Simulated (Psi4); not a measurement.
**SbH3 (stibine) at CCSD(T)/def2-TZVPP (core potential)**

What is the energy change on altering one bond length of SbH3 (stibine) at CCSD(T)/def2-TZVPP (core potential)? The job is set up through a Python script.

The results are computed with Psi4 1.11.

### Step 1. Starting point

SbH3: 4 atoms, total charge 0, spin state singlet. SMILES: `[SbH3]`. The shape is that of a PBE0-D4/def2-TZVP optimisation.

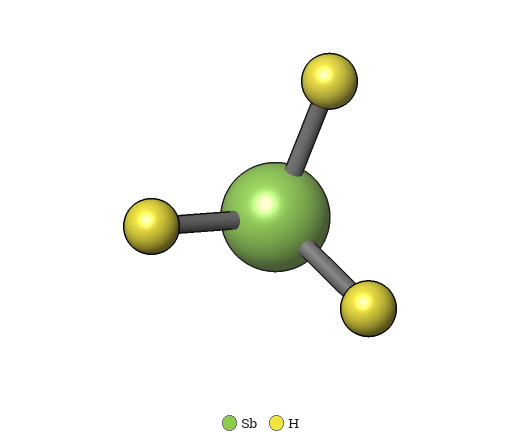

The structure, seen from a chosen angle (antimony green, hydrogen yellow).

### Step 2. A single-point energy at CCSD(T)/def2-TZVPP (core potential)

Input file h3sb.py:

```python
import psi4

psi4.set_memory('2200 MB')
psi4.set_num_threads(1)
psi4.core.set_output_file('output.dat', False)

mol = psi4.geometry("""
0 1
Sb     0.456300    -0.309800    -0.464500
H      0.843900     0.072200     1.153900
H     -1.039100    -0.984400     0.008900
H     -0.261000     1.221900    -0.698300
symmetry c1
no_reorient
no_com
""")

psi4.set_options({
    'basis': 'def2-TZVPP',
    'reference': 'rhf',
    'puream': True,
    'e_convergence': 1e-09,
    'd_convergence': 1e-08,
    'scf_type': 'pk',
    'num_frozen_docc': 4,
})

result = psi4.energy("ccsd(t)")
print(f'ccsd(t) energy: {result:.10f} Eh')
for k, v in sorted(psi4.core.scalar_variables().items()):
    print(f'{k:45s} {v:18.10f}')
```

The run is started by

```bash
$ python h3sb.py
```

output.dat:

```text
[...]
    !!!  WARNING: ECP capability is in beta. Please check occupations closely.  !!!
[...]
  Running in c1 symmetry.
[...]
  Nuclear repulsion =   22.034308890304267
[...]
  Multiplicity = 1
[...]
  Nalpha       = 13
  Nbeta        = 13
[...]
    Number of basis functions: 92
[...]
   @RHF iter   1:  -240.87657579126494   -1.99113e+00   5.31907e-03 DIIS/ADIIS
[...]
   @RHF iter  11:  -240.98045970606137   -2.95586e-12   2.44604e-09 DIIS
[...]
    Orbital Energies [Eh]
    ---------------------
    Doubly Occupied:
       1A     -6.519844     2A     -4.590061     3A     -4.590061
       4A     -4.585009     5A     -1.622156     6A     -1.622156
       7A     -1.616010     8A     -1.616010     9A     -1.612083
      10A     -0.749817    11A     -0.462185    12A     -0.462175
      13A     -0.360292
[...]
  @RHF Final Energy:  -240.98045970606137
   => Energetics <=
    Nuclear Repulsion Energy =             22.0343088903042670
    One-Electron Energy =                -465.2138191105785836
    Two-Electron Energy =                 202.1990505142129564
    Total Energy =                       -240.9804597060613673
[...]
 Multipole Moments:
 ------------------------------------------------------------------------------------
     Multipole            Electronic (a.u.)      Nuclear  (a.u.)        Total (a.u.)
 ------------------------------------------------------------------------------------
 L = 1.  Multiply by 2.5417464519 to convert [e a0] to [Debye]
 Dipole X            :        -18.8792723           18.9703937            0.0911214
 Dipole Y            :         12.8179752          -12.8798064           -0.0618312
 Dipole Z            :         19.2183289          -19.3111113           -0.0927824
 Magnitude           :                                                    0.1439957
[...]
      * MP2 total energy                      = -241.348783040663193
[...]
      * CCSD total energy                     = -241.359294299084922
[...]
      * CCSD(T) total energy                  = -241.368974753409844
```

Standard output:

```text
ccsd(t) energy: -241.3689747534 Eh
(T) CORRECTION ENERGY                              -0.0096804543
CC D1 DIAGNOSTIC                                    0.0331765221
CC D2 DIAGNOSTIC                                    0.1681732421
CC NEW D1 DIAGNOSTIC                                0.0331765221
CC T1 DIAGNOSTIC                                    0.0139966017
CCSD CORRELATION ENERGY                            -0.3788345930
CCSD DOUBLES ENERGY                                -0.3788345930
CCSD ITERATIONS                                    15.0000000000
CCSD OPPOSITE-SPIN CORRELATION ENERGY              -0.2748560150
CCSD SAME-SPIN CORRELATION ENERGY                  -0.1039785780
CCSD SINGLES ENERGY                                 0.0000000000
CCSD TOTAL ENERGY                                -241.3592942991
CCSD(T) CORRELATION ENERGY                         -0.3885150474
CCSD(T) TOTAL ENERGY                             -241.3689747534
CURRENT CORRELATION ENERGY                         -0.3885150474
CURRENT ENERGY                                   -241.3689747534
CURRENT REFERENCE ENERGY                         -240.9804597061
DD SOLVATION ENERGY                                 0.0000000000
HF KINETIC ENERGY                                  94.0328708298
HF POTENTIAL ENERGY                              -335.0133305359
HF TOTAL ENERGY                                  -240.9804597061
HF VIRIAL RATIO                                     3.5627257530
MP2 CORRELATION ENERGY                             -0.3683233346
MP2 DOUBLES ENERGY                                 -0.3683233346
MP2 OPPOSITE-SPIN CORRELATION ENERGY               -0.2567482266
MP2 SAME-SPIN CORRELATION ENERGY                   -0.1115751080
MP2 SINGLES ENERGY                                 -0.0000000000
MP2 TOTAL ENERGY                                 -241.3487830407
NUCLEAR REPULSION ENERGY                           22.0343088903
ONE-ELECTRON ENERGY                              -465.2138191106
PCM POLARIZATION ENERGY                             0.0000000000
PE ENERGY                                           0.0000000000
SCF ITERATION ENERGY                             -240.9804597061
SCF ITERATIONS                                     11.0000000000
SCF TOTAL ENERGY                                 -240.9804597061
TWO-ELECTRON ENERGY                               202.1990505142
```

Wall time 20 s (1 thread of Intel Xeon 6975P-C (Granite Rapids), shared host); peak memory 0.78 GiB.

### Step 3. The distorted shape at the same level

Input file calc.py:

```python
import psi4

psi4.set_memory('2200 MB')
psi4.set_num_threads(1)
psi4.set_output_file('psi4.out', False)

mol = psi4.geometry("""
0 1
Sb     1.204011     0.027505    -0.701203
H      1.591611     0.409505     0.917197
H     -1.039100    -0.984400     0.008900
H      0.486711     1.559205    -0.935003
symmetry c1
""")

psi4.set_options({
    'basis': 'def2-TZVPP',
    'puream': True,
    'e_convergence': 1e-09,
    'd_convergence': 1e-08,
    'scf_type': 'pk',
    'num_frozen_docc': 4,
})

E, wfn = psi4.energy("ccsd(t)", return_wfn=True)
print('E =', round(E, 9))
for k, v in sorted(psi4.core.scalar_variables().items()):
    print(f'{k:45s} {v:18.10f}')
```

The run is started by

```bash
$ python calc.py
```

psi4.out:

```text
[...]
    !!!  WARNING: ECP capability is in beta. Please check occupations closely.  !!!
[...]
  Running in c1 symmetry.
[...]
  Nuclear repulsion =   19.565199530996559
[...]
  Multiplicity = 1
[...]
  Nalpha       = 13
  Nbeta        = 13
[...]
    Number of basis functions: 92
[...]
   @RHF iter   1:  -240.76474468138446   -1.97885e+00   5.54912e-03 DIIS/ADIIS
[...]
   @RHF iter  12:  -240.89980574760727   -3.06954e-12   2.24160e-09 DIIS
[...]
    Orbital Energies [Eh]
    ---------------------
    Doubly Occupied:
       1A     -6.552883     2A     -4.624469     3A     -4.621158
       4A     -4.617085     5A     -1.654207     6A     -1.653069
       7A     -1.648170     8A     -1.648142     9A     -1.643320
      10A     -0.740064    11A     -0.479150    12A     -0.404877
      13A     -0.340556
[...]
  @RHF Final Energy:  -240.89980574760727
   => Energetics <=
    Nuclear Repulsion Energy =             19.5651995309965585
    One-Electron Energy =                -459.6757113823005625
    Two-Electron Energy =                 199.2107061036967366
    Total Energy =                       -240.8998057476072745
[...]
 Multipole Moments:
 ------------------------------------------------------------------------------------
     Multipole            Electronic (a.u.)      Nuclear  (a.u.)        Total (a.u.)
 ------------------------------------------------------------------------------------
 L = 1.  Multiply by 2.5417464519 to convert [e a0] to [Debye]
 Dipole X            :          4.6556602           -3.8338959            0.8217643
 Dipole Y            :         -1.0092797            1.3438174            0.3345376
 Dipole Z            :         -3.4040618            3.1214392           -0.2826226
 Magnitude           :                                                    0.9311753
[...]
      * MP2 total energy                      = -241.269968065265004
[...]
      * CCSD total energy                     = -241.289663842036560
[...]
      * CCSD(T) total energy                  = -241.302807917678251
```

Standard output:

```text
E = -241.302807918
(T) CORRECTION ENERGY                              -0.0131440756
CC D1 DIAGNOSTIC                                    0.0852028704
CC D2 DIAGNOSTIC                                    0.2989472451
CC NEW D1 DIAGNOSTIC                                0.0852028704
CC T1 DIAGNOSTIC                                    0.0233871370
CCSD CORRELATION ENERGY                            -0.3898580944
CCSD DOUBLES ENERGY                                -0.3898580944
CCSD ITERATIONS                                    17.0000000000
CCSD OPPOSITE-SPIN CORRELATION ENERGY              -0.2882172816
CCSD SAME-SPIN CORRELATION ENERGY                  -0.1016408128
CCSD SINGLES ENERGY                                 0.0000000000
CCSD TOTAL ENERGY                                -241.2896638420
CCSD(T) CORRELATION ENERGY                         -0.4030021701
CCSD(T) TOTAL ENERGY                             -241.3028079177
CURRENT CORRELATION ENERGY                         -0.4030021701
CURRENT ENERGY                                   -241.3028079177
CURRENT REFERENCE ENERGY                         -240.8998057476
DD SOLVATION ENERGY                                 0.0000000000
HF KINETIC ENERGY                                  93.7713065470
HF POTENTIAL ENERGY                              -334.6711122946
HF TOTAL ENERGY                                  -240.8998057476
HF VIRIAL RATIO                                     3.5690140686
MP2 CORRELATION ENERGY                             -0.3701623177
MP2 DOUBLES ENERGY                                 -0.3701623177
MP2 OPPOSITE-SPIN CORRELATION ENERGY               -0.2610891238
MP2 SAME-SPIN CORRELATION ENERGY                   -0.1090731938
MP2 SINGLES ENERGY                                 -0.0000000000
MP2 TOTAL ENERGY                                 -241.2699680653
NUCLEAR REPULSION ENERGY                           19.5651995310
ONE-ELECTRON ENERGY                              -459.6757113823
PCM POLARIZATION ENERGY                             0.0000000000
PE ENERGY                                           0.0000000000
SCF ITERATION ENERGY                             -240.8998057476
SCF ITERATIONS                                     12.0000000000
SCF TOTAL ENERGY                                 -240.8998057476
TWO-ELECTRON ENERGY                               199.2107061037
```

Run time: 24 s. Hardware: 1 thread of Intel Xeon 6975P-C (Granite Rapids), shared host; peak memory 0.79 GiB.

### Step 4. Results

At CCSD(T)/def2-TZVPP (core potential), 4 core orbitals frozen:

| quantity | value |
| --- | --- |
| first shape: total energy | -241.36897 Eh |
| first shape: HOMO energy (Hartree–Fock orbitals) | -9.80 eV |
| first shape: LUMO energy (Hartree–Fock orbitals) | 2.53 eV |
| first shape: HOMO–LUMO gap (Hartree–Fock orbitals) | 12.33 eV |
| first shape: correlation energy (4 core orbitals frozen) | -388.5 mEh |
| first shape: (T) correction | -9.68 mEh |
| first shape: T1 diagnostic | 0.014 |
| distorted shape: total energy | -241.30281 Eh |
| distorted shape: HOMO energy (Hartree–Fock orbitals) | -9.27 eV |
| distorted shape: LUMO energy (Hartree–Fock orbitals) | 0.19 eV |
| distorted shape: HOMO–LUMO gap (Hartree–Fock orbitals) | 9.46 eV |
| distorted shape: correlation energy (4 core orbitals frozen) | -403.0 mEh |
| distorted shape: (T) correction | -13.14 mEh |
| distorted shape: T1 diagnostic | 0.023 |
| energy change with the Sb1–H3 bond stretched from 1.707 to 2.561 Å | 1.800 eV |

What this shows: One bond (distorted shape) is far stretched, which a spin-restricted single reference describes badly; perturbation theory on it can break down and give far too much correlation. With the Sb1–H3 bond stretched from 1.707 to 2.561 Å the energy rises by 1.80 eV (42 kcal/mol). The first shape isn't relaxed at this level, so the change isn't measured from a minimum. A restricted reference can't describe the breaking bond well at this length. The triples (first shape) make up 2.5 % of the correlation energy. The T1 diagnostic (distorted shape) of 0.023 is above the customary mark for such species, so a single reference may not serve. The triples (distorted shape) make up 3.3 % of the correlation energy.
